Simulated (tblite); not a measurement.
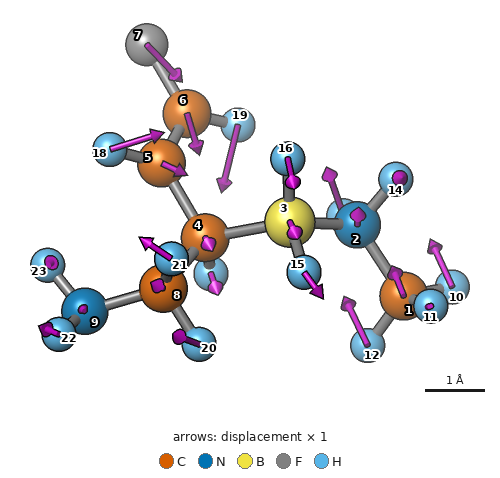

A relaxation of C5H14BFN2. The starting structure is drawn; purple arrows show the displacements, at their true length. The two geometries are superimposed by the best rigid fit.

A ball-and-stick model, seen at a tilt.

Level of theory: tblite 0.8.0, GFN2-xTB geometry optimisation, gas phase. 

### What did the optimiser do to the structure, and how much energy did it gain?

An H atom moves most after the best rigid fit: 1.31 Å. By element the largest moves are H 1.31 Å, F 1.07 Å, C 0.83 Å, B 0.61 Å, N 0.48 Å. Near-neighbour distances that change, for instance: B–N 1.510 → 1.636 Å, B–C 1.580 → 1.655 Å, C–H 1.137 → 1.092 Å, H–N 1.051 → 1.016 Å. Bond angles that change, for instance: B–N–H 117.1° → 104.4°, N–B–C 116.0° → 105.5°, N–C–H 105.2° → 111.8°. Groups turn about B–C by about 40°, C–C by about 35°, B–N by about 20°. Over 149 geometry steps the energy falls by 1.056 eV. The run took 1.2 s on 1 thread of Arm Neoverse V1, on a shared host.
